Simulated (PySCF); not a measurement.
# C₆H₄ClNO₂: NMR shifts in gas and solvents, part 2 of 2

PySCF 2.14.0. Atoms count from 0. Earlier steps stand in the parts before.

## (7) Nuclear shieldings: WP04/pcSseg-2 in chloroform

The job: settings as JSON, then the geometry in Å.

```
{"job": {"kind": "nmr", "xc": "WP04", "basis": "pcSseg-2", "pop": false, "solvent": "chloroform"}, "charge": 0, "multiplicity": 1}
O     -2.801420     1.209385    -0.657370
N     -2.248171     0.135096    -0.749925
O     -2.754154    -0.872767    -1.193762
C     -0.860888     0.047945    -0.290186
C     -0.250695     1.180824     0.219231
C      1.059056     1.098037     0.653120
C      1.728895    -0.115399     0.568101
Cl     3.358735    -0.217986     1.108183
C      1.109141    -1.247530     0.055683
C     -0.200509    -1.165033    -0.378529
H     -0.804560     2.108111     0.269733
H      1.563999     1.965855     1.056240
H      1.652485    -2.181482    -0.000048
H     -0.716177    -2.024825    -0.783521
```

With the program's defaults for keys left out, this is: GIAO WP04/pcSseg-2 NMR shielding, non-relativistic, IEF-PCM chloroform.

Log:

```text
coarse grid: 13856 points
cycle   1  E = -909.8834633559  dE =  2.113e+00  |g| = 1.468e+00  |ddm| = 3.250e+00
cycle   2  E = -908.9654413203  dE =  9.180e-01  |g| = 2.760e+00  |ddm| = 2.891e+00
cycle   3  E = -910.2303365253  dE = -1.265e+00  |g| = 2.573e-01  |ddm| = 2.040e+00
cycle   4  E = -910.2390781557  dE = -8.742e-03  |g| = 1.599e-01  |ddm| = 3.287e-01
cycle   5  E = -910.2445085459  dE = -5.430e-03  |g| = 6.904e-02  |ddm| = 1.619e-01
cycle   6  E = -910.2457168100  dE = -1.208e-03  |g| = 1.127e-02  |ddm| = 6.979e-02
cycle   7  E = -910.2457405551  dE = -2.375e-05  |g| = 4.702e-03  |ddm| = 1.569e-02
cycle   8  E = -910.2457431498  dE = -2.595e-06  |g| = 3.116e-03  |ddm| = 4.206e-03
final grid: 133896 points
cycle   9  E = -910.2570392981  dE = -1.478e-04  |g| = 1.347e-02  |ddm| = 1.275e-01
cycle  10  E = -910.2568419587  dE =  1.973e-04  |g| = 3.486e-02  |ddm| = 2.938e-02
cycle  11  E = -910.2570692866  dE = -2.273e-04  |g| = 5.748e-03  |ddm| = 2.083e-02
cycle  12  E = -910.2570758789  dE = -6.592e-06  |g| = 1.515e-03  |ddm| = 4.635e-03
cycle  13  E = -910.2570762204  dE = -3.415e-07  |g| = 5.269e-04  |ddm| = 1.251e-03
cycle  14  E = -910.2570762704  dE = -4.996e-08  |g| = 1.601e-04  |ddm| = 4.261e-04
cycle  15  E = -910.2570762749  dE = -4.501e-09  |g| = 5.367e-05  |ddm| = 1.701e-04
cycle  16  E = -910.2570762755  dE = -6.066e-10  |g| = 2.146e-05  |ddm| = 5.679e-05
converged SCF energy = -910.2570762755

GIAO shielding tensors (ppm)
atom      isotropic    diamagn.    paramagn.     s11        s22        s33       span
  0 O     -296.128     394.715    -690.842   -637.098   -430.050    178.765    815.863
  1 N     -157.793     307.041    -464.835   -289.669   -213.694     29.982    319.651
  2 O     -296.205     394.693    -690.898   -637.217   -430.120    178.722    815.939
  3 C       14.188     262.965    -248.777    -56.650      7.196     92.018    148.669
  4 C       38.509     256.731    -218.222    -55.671      7.072    164.126    219.797
  5 C       34.594     254.758    -220.165    -63.226     21.122    145.884    209.110
  6 C       11.613     256.149    -244.536    -89.399     16.643    107.596    196.995
  7 Cl     645.145    1148.879    -503.734    435.799    550.198    949.436    513.637
  8 C       34.593     254.725    -220.132    -63.230     21.108    145.902    209.132
  9 C       38.480     256.715    -218.236    -55.711      7.048    164.102    219.813
 10 H       23.345      31.140      -7.795     19.579     23.263     27.192      7.612
 11 H       24.198      29.758      -5.560     20.052     23.150     29.393      9.342
 12 H       24.197      29.724      -5.527     20.052     23.149     29.391      9.340
 13 H       23.342      31.106      -7.764     19.575     23.259     27.191      7.617
```

Run time: 2.7 min. Hardware: 2 threads of AMD EPYC, shared host; peak memory 3 GiB.

This run: δ C6 163.5, C3 160.9, C5 140.5, C4 136.6, H10 8.53, H11 7.67 ppm (means over like atoms).

## (8) NMR shieldings: wB97X-D/pcSseg-2 in chloroform

Settings changed since step 7:

```diff
@@ -1,2 +1,2 @@
-{"job": {"kind": "nmr", "xc": "WP04", "basis": "pcSseg-2", "pop": false, "solvent": "chloroform"}, "charge": 0, "multiplicity": 1}
+{"job": {"kind": "nmr", "xc": "wB97X-D", "basis": "pcSseg-2", "pop": false, "solvent": "chloroform"}, "charge": 0, "multiplicity": 1}
 O     -2.801420     1.209385    -0.657370
```

Method: GIAO wB97X-D/pcSseg-2 NMR shielding, non-relativistic, IEF-PCM chloroform.

Log:

```text
coarse grid: 13856 points
cycle   1  E = -896.0963122480  dE =  2.640e+00  |g| = 1.252e+00  |ddm| = 3.071e+00
cycle   2  E = -895.8719518398  dE =  2.244e-01  |g| = 1.813e+00  |ddm| = 2.131e+00
cycle   3  E = -896.3833594303  dE = -5.114e-01  |g| = 8.022e-02  |ddm| = 1.161e+00
cycle   4  E = -896.3842859317  dE = -9.265e-04  |g| = 5.571e-02  |ddm| = 1.783e-01
cycle   5  E = -896.3850085890  dE = -7.227e-04  |g| = 1.470e-02  |ddm| = 7.366e-02
cycle   6  E = -896.3850769475  dE = -6.836e-05  |g| = 3.579e-03  |ddm| = 4.054e-02
cycle   7  E = -896.3850843586  dE = -7.411e-06  |g| = 1.490e-03  |ddm| = 1.418e-02
final grid: 133896 points
cycle   8  E = -896.3887617737  dE = -3.123e-04  |g| = 6.736e-03  |ddm| = 1.227e-01
cycle   9  E = -896.3887653799  dE = -3.606e-06  |g| = 5.990e-03  |ddm| = 1.342e-02
cycle  10  E = -896.3887724129  dE = -7.033e-06  |g| = 1.464e-03  |ddm| = 5.710e-03
cycle  11  E = -896.3887726832  dE = -2.702e-07  |g| = 8.976e-04  |ddm| = 1.609e-03
cycle  12  E = -896.3887728215  dE = -1.384e-07  |g| = 2.207e-04  |ddm| = 7.887e-04
cycle  13  E = -896.3887728326  dE = -1.101e-08  |g| = 8.844e-05  |ddm| = 3.126e-04
cycle  14  E = -896.3887728355  dE = -2.957e-09  |g| = 3.121e-05  |ddm| = 1.675e-04
cycle  15  E = -896.3887728361  dE = -5.953e-10  |g| = 1.673e-05  |ddm| = 8.509e-05
converged SCF energy = -896.3887728361

GIAO shielding tensors (ppm)
atom      isotropic    diamagn.    paramagn.     s11        s22        s33       span
  0 O     -279.021     394.310    -673.331   -613.332   -420.645    196.913    810.244
  1 N     -150.583     306.462    -457.045   -293.235   -209.990     51.478    344.713
  2 O     -279.108     394.274    -673.383   -613.463   -420.719    196.857    810.320
  3 C       28.397     259.151    -230.754    -51.456     31.438    105.210    156.667
  4 C       48.571     254.459    -205.888    -48.302     16.469    177.547    225.849
  5 C       45.211     252.921    -207.710    -54.311     31.638    158.305    212.616
  6 C       25.880     251.716    -225.837    -83.674     36.078    125.235    208.908
  7 Cl     696.317    1145.102    -448.785    508.784    590.790    989.376    480.592
  8 C       45.200     252.911    -207.712    -54.331     31.618    158.312    212.643
  9 C       48.546     254.439    -205.893    -48.335     16.447    177.526    225.861
 10 H       22.735      31.508      -8.774     18.835     22.707     26.661      7.826
 11 H       23.626      30.369      -6.743     19.336     22.711     28.832      9.496
 12 H       23.625      30.344      -6.719     19.336     22.710     28.830      9.494
 13 H       22.732      31.480      -8.748     18.831     22.703     26.662      7.831
```

Run time: 3.3 min. Hardware: 2 threads of AMD EPYC, shared host; peak memory 3.5 GiB.

Key values: δ C6 161.2, C3 158.7, C5 141.9, C4 138.5, H10 8.88, H11 7.99 ppm (means over like atoms).

## (9) Side by side: NMR shifts

Shifts (ppm) of some atoms, chosen among heavy atoms and hydrogens apart, means over like atoms, with basis size and wall time:

```tsv
run	C6	C3	H10	H11	O0	N1	Cl7	functions	time
PBE0/pcSseg-2	158.4	155.3	8.75	7.75	617.1	401.9	265	423	2.9 min
KT3/pcSseg-2	147.0	144.3	8.39	7.45	569.0	366.1	270	423	2.9 min
wB97X-D/pcSseg-2	159.9	157.4	8.78	7.78	624.8	408.8	249	423	3.4 min
B97-2/pcSseg-2	155.6	152.7	8.67	7.68	606.8	393.7	259	423	2.6 min
WP04/pcSseg-2 in chloroform	163.5	160.9	8.53	7.67	619.6	407.8	280	423	2.7 min
wB97X-D/pcSseg-2 in chloroform	161.2	158.7	8.88	7.99	614.2	415.1	261	423	3.3 min
measured	141.6	–	–	–	–	–	–	–	–
```

Measured: solution, CDCl3; Viesser, Ducati, Tormena, Autschbach, PCCP 2018 (ESI).

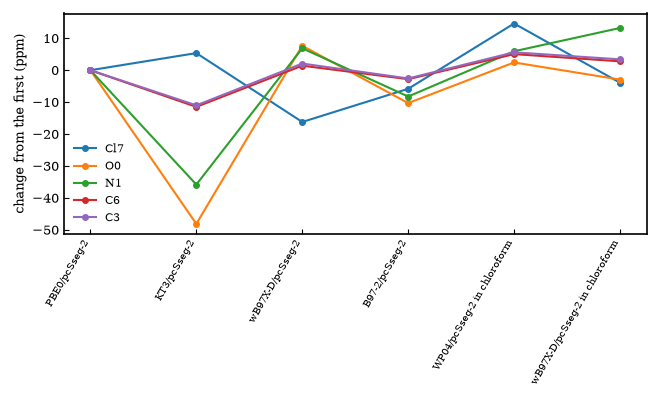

How five of the tabulated atoms move from run to run.

## (10) Outcome

The summary covers parts 1 to 2.

| quantity | value |
| --- | --- |
| point group | C2v |
| rotational constants (main isotopes) | 4.02, 0.58, 0.50 GHz |
| 13C shifts against TMS (PBE0/pcSseg-2, means over atoms taken as alike) | 158.4, 155.3, 138.8, 135.5 ppm |
| 1H shifts against TMS (PBE0/pcSseg-2, means over atoms taken as alike) | 8.75, 7.75 ppm |
| 17O shifts against H2O (PBE0/pcSseg-2, means over atoms taken as alike) | 617.1 ppm |
| 15N shifts against NH3 (PBE0/pcSseg-2) | 401.9 ppm |
| 35Cl shifts against HCl (PBE0/pcSseg-2) | 265 ppm |
| measured, and computed on the same scale | C6 δ 141.6, 158.4 ppm |
| range of the shift of Cl7 (wB97X-D/pcSseg-2 runs) | 249 to 261 ppm |

In words: Over 13 steps the energy fell by 0.072 eV; of the close pairs, O0–N1 changed most, 1.183 to 1.212 Å. No frequency check was run at this level, so the end point may be a saddle. At PBE0/pcSseg-2: The largest span, 835 ppm, is at O0, O2, where the paramagnetic term is -683 ppm. The one measured 13C shift is missed by +16.8 ppm (computed less measured, unscaled). Vibration, temperature and solvent are missing from the calculation, and it holds one conformer, so part of the miss against the measured shifts is not the functional's. NICS(1)zz of -26 ppm above the planar ring from C3 marks a diatropic (aromatic) ring current. At one level, wB97X-D/pcSseg-2: In ppm, Cl7 moves most: its shift spreads over 12 ppm, from 249 (wB97X-D/pcSseg-2) to 261 (wB97X-D/pcSseg-2 in chloroform).
